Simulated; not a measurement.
Single-point calculation, with input and output: Zr

The run: single-point calculation of Zr (1 atom in the cell). Method and program: DFT, PBEsol, dispersion d3bjatm, plane waves, PAW, no spin polarisation.

Figures and captions count atoms from 1; the log counts them from 0 in places.

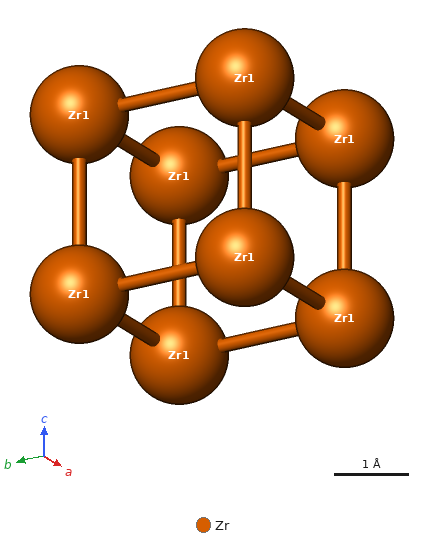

**Figure 1.** The input geometry (ball-and-stick view of the cell of the calculation, seen at an oblique angle; atoms are numbered from 1 in the order of the input). An atom can appear more than once, as a periodic image. Near neighbours in the periodic cell (some may lie outside the picture): Zr has 6 Zr at 2.62 Å.

## Input file
```yaml
crystal:
  lattice:
    - [2.6213039777, 0.0, 0.0]
    - [0.0, 2.6213039777, 0.0]
    - [0.0, 0.0, 2.6213039777]
  atoms:
    - { symbol: Zr, position: [0.0, 0.0, 0.0] }
kpoints:
  mp_grid: { grid: [13, 13, 13] }
scf:
  occupations: { method: fermi_dirac, width: 0.1 }
hamiltonian:
  xc: pbesol
  pseudopotentials: { kind: paw }
  dispersion: d3bjatm
output:
  forces: true
  stress: true
  eigenvalues: true
  populations: true
  write_density: true
  write_potential: true
  elf: true
  volumetric_format: npy
accuracy: low
```

Run on 1 thread of Arm Neoverse V1, 112 GiB of memory available, shared host.

Command:
```bash
dft run input.yaml --threads 1 --pin off --max-ram 2048MiB --backend cpu --events-out ev --progress --plain --runs-dir out
```

## The program's output
```
Engine: dft, aarch64-unknown-linux-gnu
Pseudopotentials: kind: paw
Pseudopotential: Zr, paw, valence charge 12, recommended cutoff 420 eV (normal), Zr.paw
Functional definition: PBEsol
  exchange = pbesol_x
  correlation = pbesol_c
Crystal: 1 atoms, lattice volume = 18.012 Å³
Basis set: ecut = 420 eV, 365 PW (Γ), exchange–correlation on 36×36×36 points (8 copies of the dense FFT grid, shifted against one another)
Bands: 10, of which v1, the nominal top of the filled ones, is band 6 counted from 1 (5 counted from 0)
Symmetry: 48 space group operations
Space group: Pm-3m (ITA 221), of the structure as read, at distance tolerance 2.6e-5 Å
k-points: 84 of 2197
Non-local potential: Zr, projectors of the file, l = 0: 3, l = 1: 2, l = 2: 2, l = 3: 2
PAW form: soft (Blöchl's): semilocal exchange-correlation on the pseudo side does not see the compensation charge
PAW frozen core: Zr, regenerated for the run's functional, and the local potential with it (the file was generated under x = pbe(κ = 0.804, μ = 0.2195149727645171), c = pbe(β = 0.06672455060314922))
PAW one-centre angular grid: Zr, 590 points (default); XC on 64 Gauss nodes
Initial density: superposition of atomic densities (neutral atoms: chi_scale 0, normalization atom), corrected by the library's trained network
Initial wavefunctions: pseudopotential atomic-orbital guess
Functional: x = pbesol(κ = 0.804, μ = 0.12345679012345678), c = pbesol(β = 0.046)
SCF iter   1: F=—  HF=-4127.998133 eV  |F-HF|=—  |Δ(HF+E_count)|=         —  Δρ=8.85e-3  dr2=1.42e-2  ethr=1.77e-3  ⟨swp⟩=5.0  Hψ=4784  notcnv=0
preconditioner: auto → none  [metal: Δε(μ)=0.018 eV  Ē_g=6.286 eV  σ=0.100 eV  W_gap=0.04  n_scr=6 (ndim 8)  ℏωp=17.5 eV  f_vac=0.000  D(μ)=1.40/eV (n_scr^D=18)  sad-step TF]
SCF iter   2: F=—  HF=-4127.997582 eV  |F-HF|=—  |Δ(HF+E_count)|=   5.52e-4  Δρ=5.38e-3  dr2=5.45e-3  ethr=1.18e-4  ⟨swp⟩=1.0  Hψ=1512  notcnv=0
SCF iter   3: F=—  HF=-4127.995700 eV  |F-HF|=—  |Δ(HF+E_count)|=   1.88e-3  Δρ=4.09e-4  dr2=2.38e-5  ethr=4.55e-5  ⟨swp⟩=2.0  Hψ=997  notcnv=0
SCF iter   4: F=—  HF=-4127.995707 eV  |F-HF|=—  |Δ(HF+E_count)|=   7.83e-6  Δρ=1.25e-4  dr2=1.67e-6  ethr=1.98e-7  ⟨swp⟩=2.8  Hψ=1385  notcnv=0
iter 5 did not close the SCF: its close was put off for the readings that it lacked (scf_convergence_deferred on its scf_iter line)
SCF iter   5: F=-4127.995707 eV  HF=-4127.995707 eV  |F-HF|=2.40e-8  |Δ(HF+E_count)|=   6.78e-7  Δρ=1.53e-5  dr2=3.52e-8  ethr=1.39e-8  ⟨swp⟩=3.0  Hψ=1378  notcnv=0
SCF iter   6: F=-4127.995707 eV  HF=-4127.995707 eV  |F-HF|=6.00e-11  |Δ(HF+E_count)|=   1.24e-8  Δρ=1.33e-6  dr2=1.79e-10  ethr=2.93e-10  ⟨swp⟩=4.7  Hψ=4362  notcnv=0
SCF 1 converged in 6 iterations: F = -4127.995707 eV  dr2 = 1.79e-10
  greatest PAW one-centre occupation: 0.997 electrons in one spin orbital (limit 2), on the Zr atom at site 0 (counted from 0), in its partial waves of l = 0
```

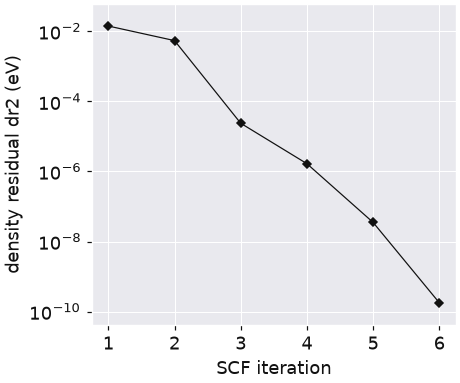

**Figure 2.** Convergence of the self-consistent field: density residual dr2 against the SCF iteration. The residual falls at every step.

```
SCF converged after 6 iterations
Free energy (F): -4127.995707 eV
Harris-Foulkes:  -4127.995707 eV  (|F-HF|=6.00e-11)
Internal energy: -4127.950750 eV  (E = F + TS)
E sigma→0 (E₀):  -4127.973228 eV
Entropy (-TS):   -0.044957 eV (-44.957 meV/atom)
Fermi energy:    18.160402 eV
--- Per-component energies (eV) ---
  E_band       = -42.422000
  E_kinetic    = 343.044674
  E_local      = -544.259785  (includes V_loc(G=0)·N_el)
  E_nonlocal   = 85.342604
  E_hartree    = 175.577819
  E_xc         = -163.333276
  E_vxc        = -194.278208  (∫ρ·V_xc dr)
  E_paw        = -2901.607532  (= ΣΔE_a)
  E_vpaw       = -83.427252  (= ΣTr[D̂ρ^β])
  E_aug_tail   = 0.000026  (compensation charges beyond the density's cutoff)
  E_ewald      = -1122.203921
  E_disp       = -0.677078  (pairwise vdW)
  E_core_change = 0.165720  (= ΣΔE_core)
  E_smearing   = -0.044957  (= −TS)
  E_closure    = -0.000000  (closes the sum)
  Σ components = -4127.995707   (vs F -4127.995707, Δ=0.00e0)
--- Forces (eV/Å), atoms counted from 1 ---
  atom   1  Zr    -0.00000000    -0.00000000     0.00000000
  max |Σ_I F_I| component: 1.44e-32 eV/Å
--- Stress (GPa, compression-positive) ---
       26.771859      -0.000000       0.000000
       -0.000000      26.771859       0.000000
        0.000000       0.000000      26.771859
  P = ⅓ Tr σ = 26.7719 GPa (267.719 kbar)
--- Band table (eV; the first three rows and the last of 84) ---
  k-point 0: bands = ["-30.3352", "-6.9209", "-6.9209", "-6.9209", "12.8315", "15.4624", "15.4624", "25.9295", "25.9295", "25.9295"]
  k-point 1: bands = ["-30.3114", "-7.1085", "-6.9050", "-6.9050", "13.0396", "15.5224", "15.7431", "25.4829", "25.4829", "25.9580"]
  k-point 2: bands = ["-30.2449", "-7.6062", "-6.8610", "-6.8610", "13.5608", "15.6939", "16.5784", "24.4615", "24.4615", "26.0380"]
  k-point 83: bands = ["-29.1012", "-8.8185", "-8.8133", "-8.8133", "15.4068", "15.5301", "15.5301", "24.7904", "28.6946", "28.6946"]
--- Löwdin populations: 1 site ---
  site symbol       q [e]
     0     Zr     11.9667
  spilling = 0.002776 (of n_electrons = 12.000000)
```

## File populations.tsv
```
# site	symbol	l	j	q
# orbitals = lowdin
# n_electrons = 12.000000
# spilling = 0.002776
0	Zr	0_4S	-	1.874092
0	Zr	0_5S	-	0.642294
0	Zr	1_4P	-	5.881969
0	Zr	2_4D	-	3.568332
```

## File rho_z.tsv
```
# z_ang	rho[e/angstrom^3]
# format = dft-planar-average/11
# lattice	2.621303978	0.000000000	0.000000000
# lattice	0.000000000	2.621303978	0.000000000
# lattice	0.000000000	0.000000000	2.621303978
# sites	1
# site	40	0.000000000	0.000000000	0.000000000
0.000000	1.279175e0
0.145628	1.244603e0
0.291256	1.128405e0
0.436884	9.267493e-1
0.582512	6.844761e-1
0.728140	4.710388e-1
0.873768	3.274033e-1
1.019396	2.510830e-1
1.165024	2.181970e-1
1.310652	2.091884e-1
1.456280	2.181970e-1
1.601908	2.510830e-1
1.747536	3.274033e-1
1.893164	4.710388e-1
2.038792	6.844761e-1
2.184420	9.267493e-1
2.330048	1.128405e0
2.475676	1.244603e0
```

## File v_z.tsv
```
# z_ang	v_es[eV]	v_tot[eV]
# format = dft-planar-average/11
# xc	pbesol
# density_cutoff_ev	1680
# datasets	Zr=:simpson_from_first_knot:soft:shift=-755746
# lattice	2.621303978	0.000000000	0.000000000
# lattice	0.000000000	2.621303978	0.000000000
# lattice	0.000000000	0.000000000	2.621303978
# sites	1
# site	40	0.000000000	0.000000000	0.000000000
0.000000	-5.406128e0	-2.077739e1
0.145628	-4.551411e0	-1.973842e1
0.291256	-2.101409e0	-1.673305e1
0.436884	1.627947e0	-1.211852e1
0.582512	6.066993e0	-6.598518e0
0.728140	1.040135e1	-1.183988e0
0.873768	1.381586e1	3.125307e0
1.019396	1.604617e1	5.937401e0
1.165024	1.730001e1	7.435753e0
1.310652	1.770395e1	7.883904e0
1.456280	1.730001e1	7.435753e0
1.601908	1.604617e1	5.937401e0
1.747536	1.381586e1	3.125307e0
1.893164	1.040135e1	-1.183988e0
2.038792	6.066993e0	-6.598518e0
2.184420	1.627947e0	-1.211852e1
2.330048	-2.101409e0	-1.673305e1
2.475676	-4.551411e0	-1.973842e1
```

## Summary

```json
{"quantity": "outcome", "value": "converged"}
{"quantity": "space group (tolerance 0.01 Å)", "value": "Pm-3m (221)"}
{"quantity": "electrons treated", "value": "12"}
{"quantity": "free energy", "value": "−4127.9957 eV"}
{"quantity": "Fermi energy", "value": "18.160 eV"}
{"quantity": "pressure", "value": "26.77 GPa"}
{"quantity": "largest force (length of the vector)", "value": "under 0.001 eV/Å"}
{"quantity": "wall time", "value": "2 s"}
{"quantity": "peak memory", "value": "0.27 GiB"}
```

## Remarks

Settings chosen away from the usual ones: accuracy = "low", hamiltonian.dispersion = "d3bjatm". These settings are looser than, or depart from, a standard set-up, so the numbers are not reference values for this system. The input asks for low accuracy.
